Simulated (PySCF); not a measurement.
**Frequency calculation, with input and output: C₂H₂F₂**

The run: frequency calculation of C₂H₂F₂. Method and program: HF/def2-SVP displacements along normal modes, gas phase (PySCF 2.14.0).

The input sets isotopic masses.

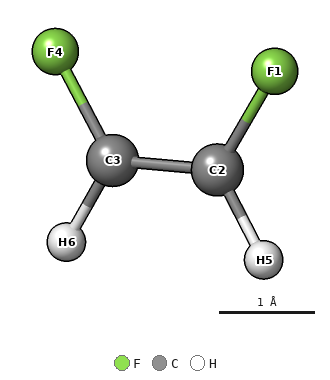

**Figure 1.** The input geometry (ball-and-stick view, seen at a tilt; atoms are numbered from 1 in the order of the input). Bond lengths as drawn: C–C 1.31 Å, C–F 1.31 Å and C–H 1.08 Å.

## Input file
```
{"job": {"xc": "HF", "basis": "def2-SVP", "grid": 2, "temperatures": [200, 250], "j": false, "kind": "vib", "mass_numbers": [19, 12, 12, 19, 1, 1]}, "charge": 0, "multiplicity": 1}
F      1.402946     1.000317    -0.006530
C      0.655843    -0.081513    -0.020689
C     -0.655397    -0.043512    -0.010368
F     -1.338284     1.079760     0.015046
H      1.206167    -1.009263    -0.041579
H     -1.258784    -0.937827    -0.022178
```

The first line tells a small driver script what to run in PySCF; the rest is the geometry in Å.

Machine: 1 CPU thread, shared host.

Launched with:
```bash
OMP_NUM_THREADS=1 python <driver script> task.json out
```

## Log
```
mode    cm-1    km/mol   phi_rrr   E(+)/cm-1  E(-)/cm-1
  1    256.43     3.61      18.3      47.07      45.75
  2    562.60     0.00      -0.0     101.39     101.39
  3    845.58    40.89       0.0     152.22     152.22
  4    882.38    36.46      -0.0     161.35     161.35
  5   1021.51     0.00       0.0     185.57     185.56
  6   1126.95    86.65     146.1     208.23     197.72
  7   1251.82   161.07      -0.0     225.58     225.58
  8   1395.88    50.46     -74.5     248.96     254.33
  9   1528.94    59.43       0.0     275.68     275.68
 10   1970.78    55.56     332.9     367.17     343.22
 11   3408.39     3.20      -1.8     616.35     616.48
 12   3432.27     6.02    1373.7     669.90     571.16
```

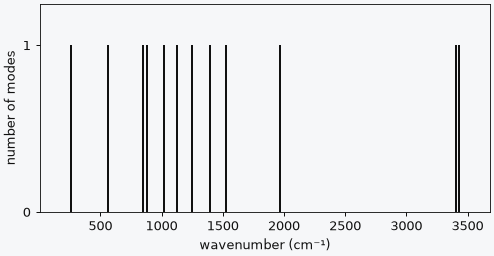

**Figure 2.** Harmonic vibrational wavenumbers from the force constants; neighbouring modes closer than 14 cm⁻¹ are counted in one stick. 12 modes from 256 to 3432 cm⁻¹, none imaginary.

## Summary

```json
{"quantity": "outcome", "value": "converged"}
{"quantity": "wavenumbers, lowest and highest", "value": "256 and 3432 cm⁻¹"}
{"quantity": "wall time", "value": "17 s"}
{"quantity": "peak memory", "value": "0.37 GiB"}
```

Hardware: one thread of Intel Xeon 6975P-C. The machine was shared with other jobs.
